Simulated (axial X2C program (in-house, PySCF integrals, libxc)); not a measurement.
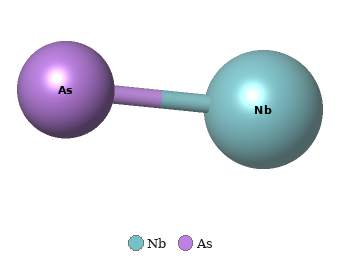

Fig. 1: The molecule at the reference distance of 2.258 Å.

Relativistic diatomic calculation, with input and output: NbAs⁺

NbAs⁺, single determinant with Ω = 3/2. Computed at this level: M06, two-component X2C with atomic mean-field Coulomb and Gaunt terms, Nb dyall-v3z, As dyall-v3z (cores contracted) (axial X2C program (in-house, PySCF integrals, libxc)).

### Results in brief

- outcome: converged
- bond length rₑ: 2.230 Å
- ωₑ: 377.2 cm⁻¹
- energy at the minimum: −6077.80944 hartree
- depth below the fragments: 3.40 eV
- hardware: 1 thread of Arm Neoverse N1, 98 GiB of memory available, shared host
- wall time: 37 s
- peak memory: 0.46 GiB

### Remarks

To bear in mind: 5 of the 10 points asked for were kept.

### Input
```
{"zs": [41, 33], "q": 1, "bas": ["dyall-v3z", "dyall-v3z"], "levels": ["PBE0", "HF", "PBEsol", "M06"], "cc": false, "r0": 2.68, "npts": 10, "nst": 2, "ntry": 6}
```

The line is the task of a batch: nuclear charges, charge, bases, the levels to run, a first guess of the distance and further settings. This report covers M06 with spin-orbit coupling. The log is that of the reference distance 2.258 Å.

Launched within a batch (the task file carries these settings):
```bash
python <driver script> task.json out
```

### Output
```
two-component X2C + atomic mean field  M06
basis functions 204  fitting functions 1187  grid points 5799
iter        total energy     max residual
   1      -6077.800515440     2.84e-01
   2      -6077.806926010     1.30e-02
   3      -6077.807576004     5.52e-02
   4      -6077.808430137     1.47e-02
   5      -6077.808893608     8.67e-03
   6      -6077.809100175     8.52e-03
   7      -6077.809146553     2.89e-03
   8      -6077.809157295     6.37e-04
   9      -6077.809161489     1.05e-03
  10      -6077.809163286     3.06e-04
  11      -6077.809163493     7.87e-05
  12      -6077.809163546     4.82e-05
  13      -6077.809163556     1.11e-05
  14      -6077.809163559     3.55e-06
converged
one-electron -9029.55099826  Coulomb 2841.29699358  exact exchange -54.02906077  xc functional -150.06217262  nuclear repulsion 317.08448467  atomic mean-field constant -2.54841015
```

### The points of the curve

```
R (Å)   E (hartree)  dipole (D; origin at the first atom, positive when the second is positive)  highest filled (eV)  lowest empty (eV)
2.123  −6077.803899                                                                       −0.73               −11.53              −8.29
2.190  −6077.808751                                                                       −0.66               −11.54              −8.28
2.258  −6077.809164                                                                       −0.56               −11.43              −8.22
2.337  −6077.805603                                                                       −0.42               −11.28              −8.21
2.416  −6077.799311                                                                       −0.29               −11.16              −8.25
```

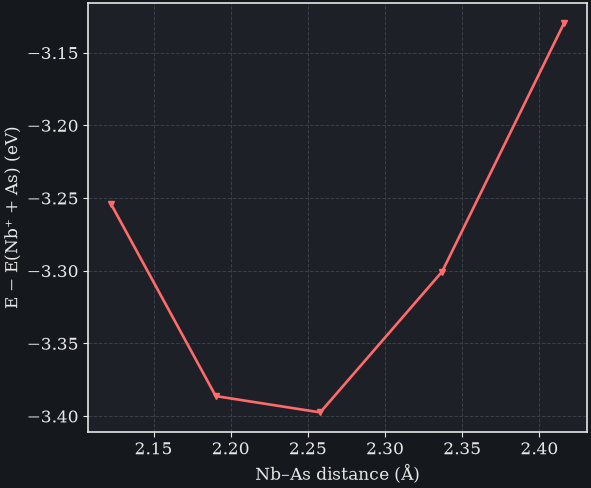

Fig. 2: Energy at 5 bond lengths, for one set of occupations held fixed; the line joins the points. A polynomial of degree 3 through 5 points gives rₑ = 2.230 Å, ωₑ = 377.2 cm⁻¹ and Bₑ = 0.08174 cm⁻¹. The minimum lies 3.40 eV below Nb⁺ + As, each computed as one determinant at the same level.

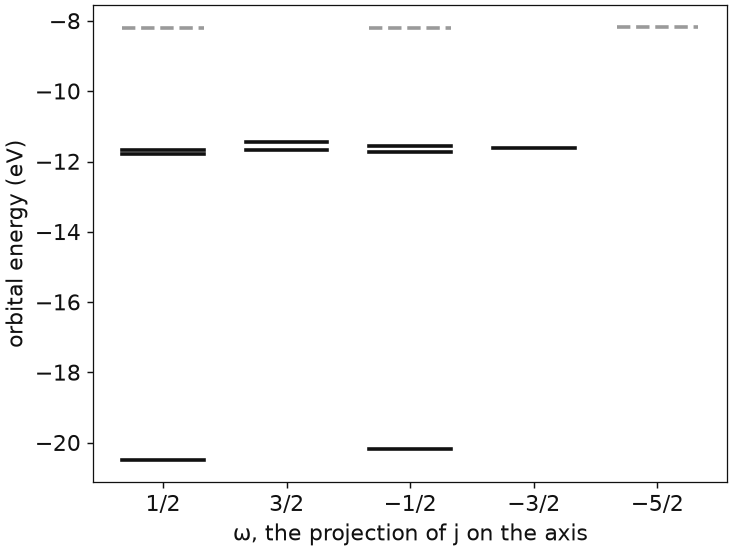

Fig. 3: Orbital energies near the frontier at 2.26 Å, filled (solid) and empty (dashed). The highest filled spinor (3/2; 53 % Nb d, 39 % As p) lies at −11.43 eV, the lowest empty one (−1/2; 54 % Nb s, 32 % Nb d) at −8.22 eV.
